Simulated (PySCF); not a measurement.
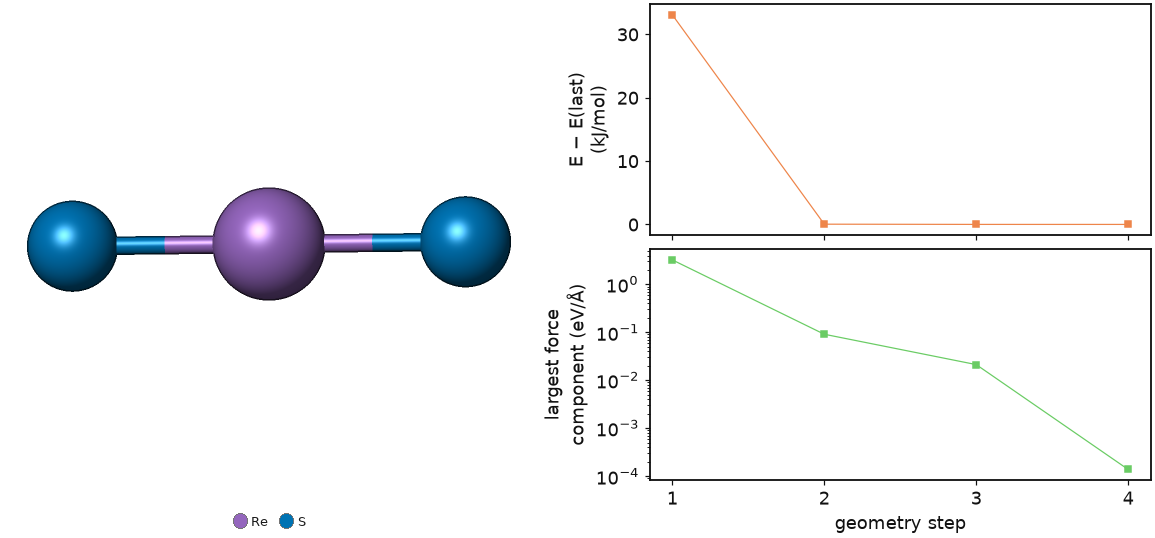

Beside the plot: the molecule at the start.

History of a geometry optimisation. The start has point group D∞h, which is kept. A held symmetry can leave a saddle point.

ReS2- molecule (charge −1), multiplicity 5; UKS-based PBE0, Re def2-SVPD with ECP60, S def2-SVPD; non-relativistic Hamiltonian with scalar-relativistic core potentials; density fitting in PySCF.

### How did the optimisation end?

The optimisation met its thresholds at geometry 4, counting the start as the first. The energy fell by about 33 kJ/mol from the first step to the last. The largest force component goes from about 3.2 eV/Å at the start to 1.4 × 10⁻⁴ eV/Å at the end.

Time and hardware: the PySCF run behind this (3 atoms in its input) took 5.3 s (wall time) on 4 threads (processor not recorded).
